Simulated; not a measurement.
# Electronic density of states of amorphous 71SiO₂-29B₂O₃ (mol %) by PBEsol, PBE, r²SCAN and HSE06

Amorphous 71SiO₂-29B₂O₃ (mol %). The cell has 100 atoms. It was melted and quenched with a classical force field, then relaxed with PBE. The same atoms were then run with PBEsol, PBE, r²SCAN and HSE06, each at the Γ point alone. Each curve has its zero at its own highest filled level.

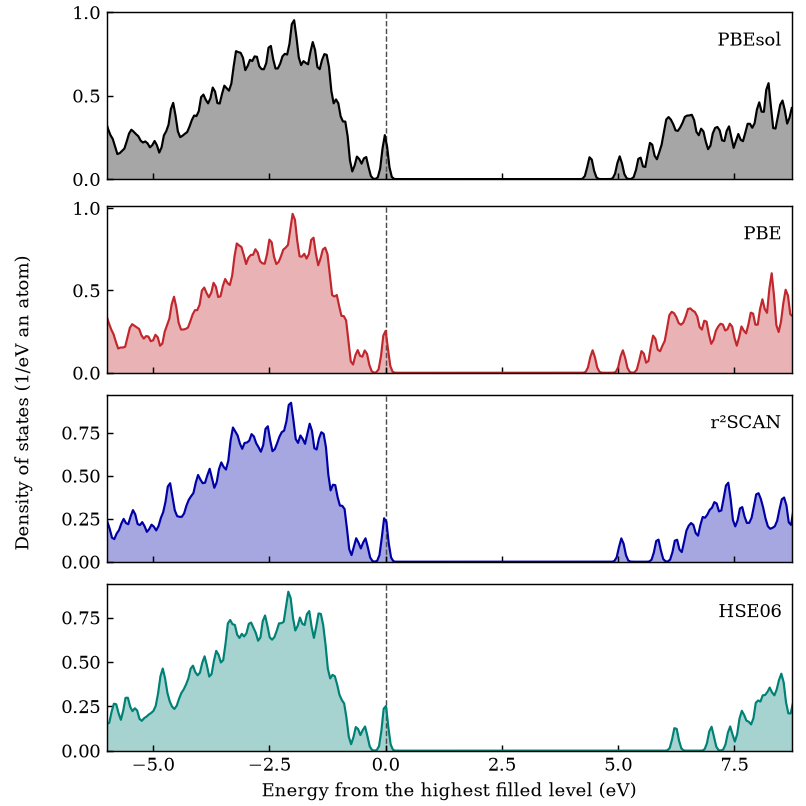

```
functional  gap (eV)
    PBEsol      4.40
       PBE      4.45
    r²SCAN      5.07
     HSE06      6.23
```

The lone PBEsol peak at 4.4 eV is a single level: the Γ point catches only the bottom of that band here and with the other functionals, and more k-points would fill the empty stretch above it. From PBEsol to HSE06 the gap grows by 1.83 eV, from 4.40 to 6.23 eV.

Values given without a source come from calculations.

Measured cost of the runs behind these results (SCF and DOS, Si5B4O16, 100 atoms, k-mesh 1×1×1), all on 4 threads of Arm Neoverse V1, shared host:

| level | cutoff | wall time |
| --- | --- | --- |
| PBE | 420 eV | 26 s |
| HSE06 | 420 eV | 4.9 min |
| r2SCAN | 500 eV | 51 s |
| PBEsol | 420 eV | 21 s |
